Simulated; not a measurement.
**P$_{2}$H$_{4}$: single-point calculation**

- system: P$_{2}$H$_{4}$, multiplicity 3
- method: wB97X/STO-3G, UKS

The geometry is that of the parent species in another charge or spin state. The geometry comes from this level: GFN2-xTB.

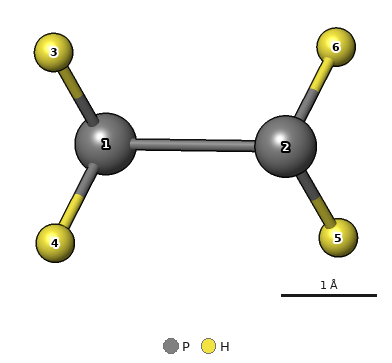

The structure (ball-and-stick view, seen at a tilt; atoms are numbered from 1 in the order of the input). Bond lengths as drawn: H–P 1.40 Å and P–P 2.15 Å.

## The input
```yaml
crystal:
  periodic: [false, false, false]
  atoms:
    - {symbol: P, position_ang: [-0.283120, -0.174900, -1.025310]}
    - {symbol: P, position_ang: [0.283570, 0.173040, 1.022920]}
    - {symbol: H, position_ang: [-1.638040, 0.064280, -0.786220]}
    - {symbol: H, position_ang: [-0.441740, -1.549570, -0.845880]}
    - {symbol: H, position_ang: [1.639250, -0.062150, 0.789640]}
    - {symbol: H, position_ang: [0.440080, 1.549300, 0.844850]}
basis:
  gaussian:
    orbitals: STO-3G
total_charge: 0
accuracy: high
magnetization:
  spin_polarized: true
  initial_magnetization: 2
hamiltonian:
  xc: {name: wB97X}
```

Launched with:
```bash
dft run molecule.yaml --threads 1 --pin off --max-ram 2610MiB --events-out events.jsonl --progress --plain --runs-dir runs
```

## The program's output
```
Functional definition: wB97X
  name "wB97X"
  parameter omega = 0.3/bohr
  parameter cx = 0.157706
  parameter cx1 = 0.726479
  parameter cx2 = 1.04760
  parameter cx3 = -5.70635
  parameter cx4 = 13.2794
  parameter css1 = -4.33879
  parameter css2 = 18.2308
  parameter css3 = -31.7430
  parameter css4 = 17.2901
  parameter cos1 = 2.37031
  parameter cos2 = -11.3995
  parameter cos3 = 6.58405
  parameter cos4 = -3.78132
  exchange = spin_sum(e_x_unif_sr(omega)*poly(b97_u_x, 1 - cx, cx1, cx2, cx3, cx4)) + cx*exact_x_sr(omega)
      + exact_x_lr(omega)
  correlation = spin_sum(e_c_pw_same_spin*poly(b97_u_same, 1, css1, css2, css3, css4))
      + integral(e_c_pw_opposite_spin*poly(b97_u_opposite, 1, cos1, cos2, cos3, cos4))
393 factors; integrals over basis functions are off by at most 5.7e-9 eV
158 factors; integrals over basis functions are off by at most 9.9e-10 eV
mean field evaluation 1: about -18424.4852 eV, gradient 3.0e0 eV
mean field evaluation 2: about -18424.6472 eV, gradient 1.1e0 eV
mean field evaluation 4: about -18424.7004 eV, gradient 2.6e-1 eV
mean field evaluation 8: about -18424.6872 eV, gradient 2.3e-2 eV
mean field evaluation 16: about -18424.6872 eV, gradient 6.3e-6 eV
mean field -18424.68723055 eV, -677.0947670212 hartree, gradient 3.5e-8 eV, S^2 2.003924; 0 other end points of the search recorded, 0 dependent functions left out
reference -18424.68722888 eV, -677.0947669597 hartree; 18, 16 occupied and 4, 6 virtual orbitals, 393 factors
Total energy: -18424.68722888 eV, -677.0947669597 hartree
```

## Summary

```tsv
quantity	value
outcome	converged
total energy	−677.094767 hartree
basis functions	22
⟨S²⟩	2.004
SCF solution under orbital rotations	stable
hardware	1 thread of Arm Neoverse V1, 24 GiB of memory available, shared host
wall time	14 s
peak memory	0.45 GiB
```
